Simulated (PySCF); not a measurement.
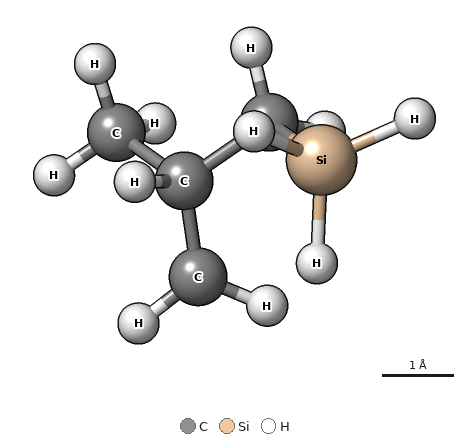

*The structure as given in the input (ball-and-stick view, seen at a tilt).*

**C4H11Si (charge +1): saddle-point search**

The run: saddle-point search of C4H11Si, charge +1, SMILES C[C+](C)C[SiH3]. Method and program: B3LYP-D3(BJ)/def2-SVP saddle search from the GFN2-xTB point and Hessian, gas phase (PySCF 2.14.0).

## Input
```
{"job": {"xc": "B3LYP", "basis": "def2-SVP", "kind": "refine"}, "charge": 1, "multiplicity": 1}
C     -1.170283    -0.988359    -0.573934
C     -0.502947    -0.047048     0.247793
C     -1.554924     0.961299     0.860624
C      0.709505     0.636188    -0.301787
Si     2.210224    -0.629867    -0.391809
H     -0.250047    -0.592677     1.178040
H     -1.985561    -1.579030    -0.182420
H     -0.941721    -1.106501    -1.623376
H     -1.896083     1.620505     0.068091
H     -1.070015     1.546170     1.635146
H     -2.403952     0.435189     1.285697
H      0.998189     1.478885     0.319472
H      0.539704     1.004909    -1.310534
H      2.605533    -0.940879     0.978990
H      3.250300    -0.035383    -1.212282
H      1.462079    -1.763400    -0.977710
```

The first line tells a small driver script what to run in PySCF; the rest is the geometry in Å.

Machine: 1 CPU thread, shared host.

Launch command:
```bash
OMP_NUM_THREADS=1 python <driver script> task.json out
```

## The program's output
```
step      E/eV     max force
  0    -12191.13130   1.4426
  1    -12191.22395   0.8408
  2    -12191.27522   0.2270
  3    -12191.27289   0.1556
  4    -12191.27218   0.1219
  5    -12191.26941   0.1346
  6    -12191.27349   0.2815
  7    -12191.27332   0.0582
  8    -12191.27483   0.0622
  9    -12191.27566   0.1133
 10    -12191.27487   0.0555
 11    -12191.27538   0.0134
```

## Trajectory as extended XYZ (Å, eV, eV/Å), 12 frames, from step=0 to step=11
```
16
Properties=species:S:1:pos:R:3:forces:R:3 step=0 energy=-12191.13130
C    -1.1703   -0.9884   -0.5739    0.1780   0.4680   0.5190
C    -0.5029   -0.0470    0.2478    0.5140   0.0000  -0.2100
C    -1.5549    0.9613    0.8606   -0.6980   0.0120  -0.1010
C     0.7095    0.6362   -0.3018    1.0020  -0.6380  -0.0980
Si    2.2102   -0.6299   -0.3918   -1.1190   0.9050   0.1000
H    -0.2500   -0.5927    1.1780   -0.1360  -0.4070   0.3650
H    -1.9856   -1.5790   -0.1824   -0.4480  -0.4100   0.2770
H    -0.9417   -1.1065   -1.6234    0.1510  -0.0910  -0.6640
H    -1.8961    1.6205    0.0681   -0.1290   0.2810  -0.2890
H    -1.0700    1.5462    1.6351    0.3730   0.0930   0.2610
H    -2.4040    0.4352    1.2857   -0.3840  -0.1590   0.2280
H     0.9982    1.4789    0.3195    0.0630   0.3930   0.2440
H     0.5397    1.0049   -1.3105   -0.0990   0.2380  -0.4500
H     2.6055   -0.9409    0.9790    0.2220  -0.2090   0.4150
H     3.2503   -0.0354   -1.2123    0.4910   0.0100  -0.3460
H     1.4621   -1.7634   -0.9777    0.0180  -0.4850  -0.2500
16
Properties=species:S:1:pos:R:3:forces:R:3 step=1 energy=-12191.22395
C    -1.1837   -0.9828   -0.5618    0.1520   0.2440   0.2580
C    -0.5040   -0.0394    0.2439    0.2720  -0.0280  -0.0770
C    -1.5706    0.9667    0.8657   -0.4410   0.0690  -0.0500
C     0.7191    0.6343   -0.3095    0.6640  -0.3970  -0.1200
Si    2.2080   -0.6143   -0.3992   -0.6850   0.4870   0.0220
H    -0.2727   -0.6005    1.1789   -0.0940  -0.2670   0.2320
H    -2.0158   -1.5556   -0.1600   -0.2710  -0.2350   0.1840
H    -0.9388   -1.1451   -1.6102    0.0770  -0.0520  -0.3840
H    -1.9102    1.6342    0.0747   -0.0850   0.1920  -0.2000
H    -1.0687    1.5424    1.6425    0.2370   0.0510   0.1580
H    -2.4217    0.4403    1.2957   -0.2560  -0.1220   0.1550
H     1.0011    1.4858    0.3122    0.0510   0.2370   0.1510
H     0.5382    1.0105   -1.3197   -0.0720   0.1620  -0.2750
H     2.5901   -0.9566    0.9779    0.1390  -0.1300   0.2740
H     3.2874   -0.0356   -1.1971    0.3150   0.0460  -0.1980
H     1.5422   -1.7843   -1.0338   -0.0010  -0.2540  -0.1290
16
Properties=species:S:1:pos:R:3:forces:R:3 step=2 energy=-12191.27522
C    -1.1813   -0.9902   -0.5336    0.0120   0.1110   0.1310
C    -0.4968   -0.0384    0.2580    0.1460  -0.0890  -0.0460
C    -1.5934    0.9797    0.8537   -0.2050   0.0320  -0.0110
C     0.7341    0.6301   -0.3117    0.1970  -0.1100  -0.0250
Si    2.2046   -0.6059   -0.4236   -0.1830   0.1080   0.0220
H    -0.2948   -0.5998    1.2076   -0.0180  -0.0600   0.0720
H    -2.0204   -1.5518   -0.1105   -0.0690  -0.1100   0.0550
H    -0.9406   -1.1826   -1.5855    0.0190   0.0130  -0.1470
H    -1.9223    1.6445    0.0499   -0.0300   0.0660  -0.0950
H    -1.0787    1.5532    1.6300    0.0880   0.0290   0.0550
H    -2.4492    0.4542    1.2893   -0.0960  -0.0360   0.0550
H     1.0233    1.4809    0.3175    0.0260   0.0890   0.0650
H     0.5231    1.0325   -1.3136   -0.0080   0.0390  -0.0760
H     2.5679   -1.0191    0.9545    0.0270  -0.0270   0.0580
H     3.3344   -0.0051   -1.1604    0.0590  -0.0200  -0.0680
H     1.5900   -1.7821   -1.1216    0.0350  -0.0350  -0.0460
16
Properties=species:S:1:pos:R:3:forces:R:3 step=3 energy=-12191.27289
C    -1.2152   -0.9869   -0.5386    0.0560   0.0050   0.0210
C    -0.5113   -0.0418    0.2415    0.0370   0.0000  -0.0330
C    -1.5913    0.9868    0.8700   -0.0520   0.0340   0.0290
C     0.7312    0.6123   -0.3290    0.0910  -0.1020  -0.0130
Si    2.2204   -0.6037   -0.4193   -0.1350   0.0490  -0.0600
H    -0.3187   -0.6197    1.1866   -0.0090  -0.0450   0.0530
H    -2.0722   -1.5227   -0.1099    0.0030  -0.0390  -0.0020
H    -0.9590   -1.2143   -1.5849   -0.0330   0.0310   0.0010
H    -1.9214    1.6656    0.0755   -0.0060   0.0170  -0.0380
H    -1.0496    1.5428    1.6447    0.0040   0.0000  -0.0120
H    -2.4481    0.4666    1.3158   -0.0240  -0.0060   0.0090
H     1.0169    1.4719    0.2936    0.0120   0.0320   0.0290
H     0.5266    1.0060   -1.3363   -0.0170   0.0360  -0.0600
H     2.5554   -0.9912    0.9744    0.0360  -0.0580   0.0300
H     3.3530    0.0296   -1.1319    0.0120  -0.0170  -0.0060
H     1.6833   -1.8013   -1.1523    0.0240   0.0630   0.0520
16
Properties=species:S:1:pos:R:3:forces:R:3 step=4 energy=-12191.27218
C    -1.2087   -0.9760   -0.5641   -0.0160   0.0140   0.0310
C    -0.5092   -0.0384    0.2292    0.0370  -0.0880   0.0240
C    -1.5833    0.9764    0.8839   -0.0240   0.0760   0.0560
C     0.7294    0.6221   -0.3437   -0.0230   0.0740   0.0310
Si    2.2078   -0.5927   -0.3969    0.0400  -0.0950  -0.0650
H    -0.3120   -0.6376    1.1635    0.0050   0.0130  -0.0070
H    -2.0533   -1.5365   -0.1419    0.0060  -0.0240   0.0180
H    -0.9671   -1.1715   -1.6189    0.0050   0.0140  -0.0290
H    -1.9224    1.6690    0.1044   -0.0020   0.0050  -0.0260
H    -1.0314    1.5197    1.6627   -0.0370  -0.0190  -0.0470
H    -2.4351    0.4492    1.3312   -0.0210  -0.0120   0.0020
H     1.0010    1.4972    0.2658    0.0110  -0.0040   0.0050
H     0.5241    0.9983   -1.3597    0.0180  -0.0010  -0.0040
H     2.5762   -0.9493    0.9982   -0.0130  -0.0050   0.0290
H     3.3423   -0.0140   -1.1512    0.0000   0.0010  -0.0200
H     1.6415   -1.8157   -1.0626    0.0130   0.0480   0.0040
16
Properties=species:S:1:pos:R:3:forces:R:3 step=5 energy=-12191.26941
C    -1.2198   -0.9969   -0.5482   -0.0600   0.0050  -0.0840
C    -0.5291   -0.0332    0.2190   -0.0120   0.0690  -0.0040
C    -1.5810    0.9954    0.8910    0.0660  -0.0040  -0.0010
C     0.7229    0.6083   -0.3525   -0.0330   0.0650   0.0770
Si    2.2171   -0.5910   -0.4108    0.0540  -0.0590   0.0000
H    -0.3382   -0.6362    1.1564    0.0080  -0.0440   0.0020
H    -2.0941   -1.5127   -0.1250    0.0560  -0.0120  -0.0150
H    -0.9412   -1.2610   -1.5836   -0.0020   0.0120   0.1340
H    -1.9125    1.6923    0.1104    0.0110  -0.0140  -0.0070
H    -1.0222    1.5331    1.6678   -0.0350  -0.0160  -0.0350
H    -2.4403    0.4790    1.3380   -0.0030  -0.0110  -0.0060
H     0.9988    1.4802    0.2608   -0.0010  -0.0060  -0.0090
H     0.5217    0.9916   -1.3669    0.0160  -0.0100   0.0010
H     2.5517   -1.0065    0.9802   -0.0290   0.0450  -0.0110
H     3.3614    0.0543   -1.0989   -0.0390  -0.0370  -0.0050
H     1.7049   -1.7968   -1.1376    0.0020   0.0160  -0.0380
16
Properties=species:S:1:pos:R:3:forces:R:3 step=6 energy=-12191.27349
C    -1.1969   -1.0118   -0.5241    0.1450  -0.0690  -0.1790
C    -0.5322   -0.0198    0.2327   -0.0850   0.0710  -0.0420
C    -1.5903    1.0074    0.8772    0.0430  -0.0240  -0.0170
C     0.7270    0.6187   -0.3246   -0.0090   0.0280  -0.0330
Si    2.2046   -0.5979   -0.4335   -0.0170  -0.0730  -0.0400
H    -0.3504   -0.6240    1.1752    0.0100  -0.0520  -0.0220
H    -2.0708   -1.5271   -0.1042   -0.0370  -0.0030  -0.0130
H    -0.8747   -1.3210   -1.5389   -0.0690   0.0730   0.2630
H    -1.9043    1.6954    0.0813   -0.0040  -0.0040   0.0030
H    -1.0533    1.5564    1.6592   -0.0080   0.0060   0.0070
H    -2.4604    0.4958    1.3091   -0.0040  -0.0040  -0.0030
H     1.0125    1.4733    0.3073    0.0140  -0.0080   0.0050
H     0.5280    1.0277   -1.3293   -0.0140   0.0070   0.0020
H     2.5231   -1.0410    0.9508    0.0190  -0.0240  -0.0140
H     3.3505    0.0373   -1.1199    0.0270   0.0320   0.0100
H     1.6875   -1.7696   -1.2184   -0.0120   0.0440   0.0730
16
Properties=species:S:1:pos:R:3:forces:R:3 step=7 energy=-12191.27332
C    -1.2059   -1.0011   -0.5376   -0.0070   0.0530   0.0230
C    -0.5262   -0.0253    0.2258   -0.0240   0.0230  -0.0150
C    -1.5837    0.9972    0.8849    0.0180  -0.0160  -0.0010
C     0.7248    0.6190   -0.3436    0.0060   0.0070   0.0150
Si    2.2085   -0.5961   -0.4191    0.0160   0.0200   0.0100
H    -0.3321   -0.6341    1.1604    0.0080  -0.0170   0.0090
H    -2.0694   -1.5302   -0.1130   -0.0090  -0.0110   0.0110
H    -0.9206   -1.2677   -1.5653    0.0340  -0.0310  -0.0240
H    -1.9103    1.6890    0.0980    0.0010  -0.0060  -0.0050
H    -1.0379    1.5416    1.6644   -0.0060   0.0020  -0.0010
H    -2.4460    0.4792    1.3247   -0.0030  -0.0030  -0.0030
H     1.0059    1.4855    0.2738    0.0030   0.0000   0.0070
H     0.5239    1.0076   -1.3557   -0.0020   0.0050  -0.0050
H     2.5259   -1.0175    0.9734   -0.0020   0.0020  -0.0180
H     3.3614    0.0350   -1.1043   -0.0250  -0.0200   0.0050
H     1.6818   -1.7822   -1.1668   -0.0080  -0.0100  -0.0080
16
Properties=species:S:1:pos:R:3:forces:R:3 step=8 energy=-12191.27483
C    -1.1971   -0.9883   -0.5406    0.0030  -0.0610  -0.0120
C    -0.5121   -0.0298    0.2390    0.0220  -0.0230   0.0300
C    -1.5938    0.9878    0.8730   -0.0150   0.0310   0.0100
C     0.7332    0.6260   -0.3280   -0.0110   0.0070   0.0000
Si    2.2061   -0.5985   -0.4177   -0.0120  -0.0230  -0.0050
H    -0.3185   -0.6259    1.1781   -0.0040   0.0180   0.0030
H    -2.0499   -1.5372   -0.1169    0.0200   0.0070  -0.0060
H    -0.9274   -1.2232   -1.5816   -0.0150   0.0220  -0.0020
H    -1.9234    1.6682    0.0783   -0.0060   0.0040  -0.0090
H    -1.0560    1.5441    1.6501   -0.0080   0.0050  -0.0040
H    -2.4514    0.4641    1.3147   -0.0050  -0.0040  -0.0030
H     1.0161    1.4868    0.2962    0.0050   0.0030   0.0070
H     0.5277    1.0218   -1.3368    0.0080   0.0050   0.0070
H     2.5578   -1.0058    0.9681    0.0050  -0.0010   0.0210
H     3.3442    0.0020   -1.1461    0.0280   0.0130  -0.0230
H     1.6445   -1.7920   -1.1298   -0.0160  -0.0040  -0.0150
16
Properties=species:S:1:pos:R:3:forces:R:3 step=9 energy=-12191.27566
C    -1.1698   -1.0021   -0.5277   -0.1120   0.0130  -0.0110
C    -0.5103   -0.0201    0.2467    0.0390  -0.0280   0.0050
C    -1.6039    0.9919    0.8638    0.0120   0.0280   0.0100
C     0.7374    0.6378   -0.3154   -0.0120   0.0210   0.0240
Si    2.1952   -0.6021   -0.4325    0.0280  -0.0100   0.0180
H    -0.3152   -0.6082    1.1909   -0.0030   0.0030   0.0190
H    -2.0304   -1.5456   -0.1091    0.0740   0.0010  -0.0230
H    -0.8841   -1.2491   -1.5617    0.0030  -0.0010   0.0220
H    -1.9305    1.6647    0.0608   -0.0020  -0.0020  -0.0060
H    -1.0804    1.5592    1.6437   -0.0180  -0.0080  -0.0210
H    -2.4633    0.4655    1.2990    0.0000  -0.0080  -0.0030
H     1.0287    1.4853    0.3239   -0.0010  -0.0080  -0.0090
H     0.5286    1.0536   -1.3159    0.0130  -0.0050   0.0160
H     2.5546   -1.0397    0.9436   -0.0090   0.0180   0.0040
H     3.3413   -0.0123   -1.1610   -0.0110  -0.0090  -0.0190
H     1.6022   -1.7788   -1.1492   -0.0010  -0.0040  -0.0260
16
Properties=species:S:1:pos:R:3:forces:R:3 step=10 energy=-12191.27487
C    -1.1916   -0.9926   -0.5386    0.0140  -0.0490  -0.0220
C    -0.5143   -0.0256    0.2377    0.0100  -0.0020   0.0170
C    -1.5943    0.9904    0.8741   -0.0060   0.0170   0.0050
C     0.7328    0.6291   -0.3276   -0.0050   0.0030   0.0010
Si    2.2030   -0.5992   -0.4207   -0.0100  -0.0110  -0.0030
H    -0.3202   -0.6232    1.1767   -0.0030   0.0060   0.0030
H    -2.0460   -1.5394   -0.1161    0.0080   0.0050  -0.0040
H    -0.9121   -1.2381   -1.5750   -0.0140   0.0190   0.0160
H    -1.9242    1.6711    0.0796   -0.0040   0.0020  -0.0080
H    -1.0587    1.5472    1.6522   -0.0050   0.0050  -0.0020
H    -2.4522    0.4655    1.3142   -0.0030  -0.0020  -0.0030
H     1.0171    1.4878    0.2987    0.0040   0.0020   0.0070
H     0.5286    1.0277   -1.3354    0.0030   0.0050   0.0040
H     2.5488   -1.0124    0.9654    0.0070  -0.0030   0.0120
H     3.3453   -0.0010   -1.1454    0.0180   0.0100  -0.0150
H     1.6379   -1.7873   -1.1396   -0.0130  -0.0060  -0.0090
16
Properties=species:S:1:pos:R:3:forces:R:3 step=11 energy=-12191.27538
C    -1.1824   -0.9998   -0.5337   -0.0040   0.0080   0.0050
C    -0.5168   -0.0204    0.2387   -0.0020  -0.0080   0.0050
C    -1.5966    0.9944    0.8722   -0.0030  -0.0010  -0.0020
C     0.7334    0.6327   -0.3227   -0.0030   0.0000   0.0020
Si    2.1988   -0.6006   -0.4267   -0.0030  -0.0080  -0.0040
H    -0.3242   -0.6201    1.1785    0.0010   0.0040  -0.0020
H    -2.0414   -1.5419   -0.1147    0.0070   0.0000  -0.0020
H    -0.8902   -1.2570   -1.5628    0.0040  -0.0030   0.0010
H    -1.9252    1.6729    0.0748   -0.0010   0.0000  -0.0030
H    -1.0662    1.5547    1.6511   -0.0020   0.0020   0.0000
H    -2.4559    0.4693    1.3095   -0.0020   0.0000  -0.0020
H     1.0211    1.4859    0.3098    0.0010  -0.0010   0.0040
H     0.5295    1.0399   -1.3274    0.0030   0.0020   0.0070
H     2.5462   -1.0250    0.9560    0.0030  -0.0010   0.0060
H     3.3431   -0.0028   -1.1501    0.0070   0.0030  -0.0110
H     1.6267   -1.7822   -1.1524   -0.0060   0.0020  -0.0020
```

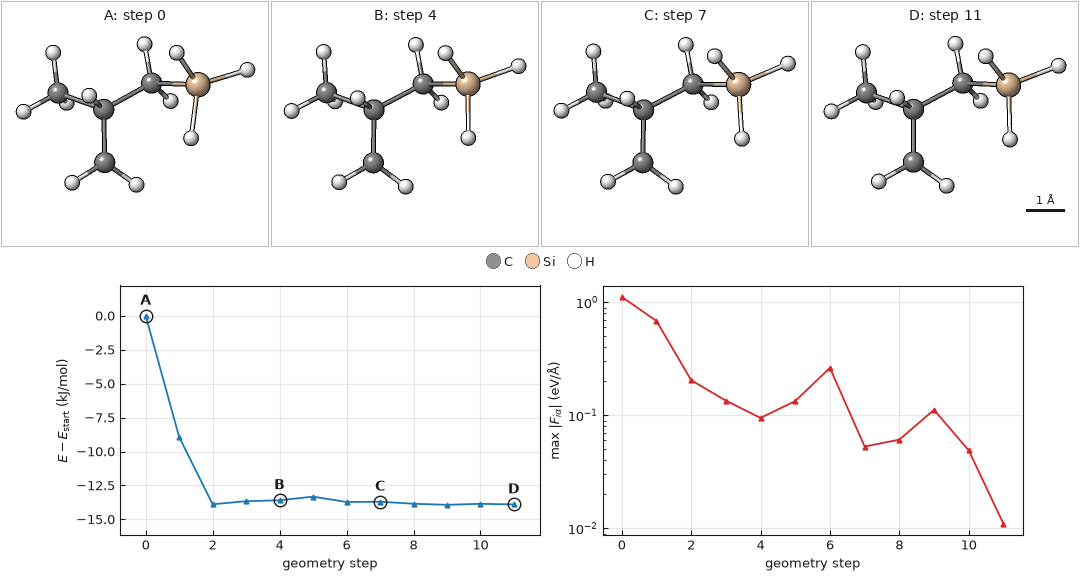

*Frames of the saddle-point search (ball-and-stick view, seen at a tilt) above the curves, on which the letters mark them (steps are counted from 0).*

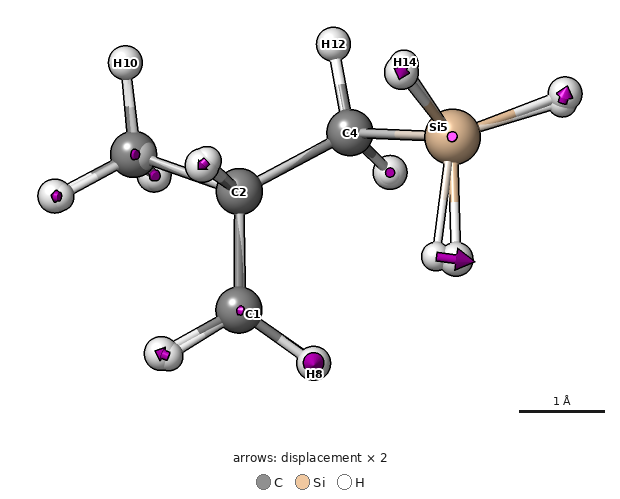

*Start (faint) and end (solid) with the displacements as pink arrows, magnified 2 times (ball-and-stick view, seen at a tilt). The two geometries are laid on each other by the best rigid fit.*

The largest move after the best rigid fit is that of H16, 0.24 Å. Largest moves by element: H 0.24 Å, C 0.05 Å, Si 0.05 Å. Among the contacts that change: C4–Si5 1.966 → 1.918 Å, C2–C3 1.581 → 1.612 Å, Si5–H15 1.452 → 1.480 Å, Si5–H14 1.460 → 1.488 Å. Among the angles that change: C4–Si5–H16 97.2° → 104.0°, C1–C2–H6 105.5° → 99.6°, H15–Si5–H16 116.9° → 112.1°. Over 11 geometry steps the energy falls by 13.9 kJ/mol. The largest force component goes from 1.1 to 0.011 eV/Å. (Atoms are counted from 1 in the order of the input.)

## Key numbers

- outcome: converged
- total energy: −448.021110 hartree
- wall time: 93 s
- peak memory: 0.58 GiB

Hardware used: one thread of Arm Neoverse V2. The machine was shared with other jobs.
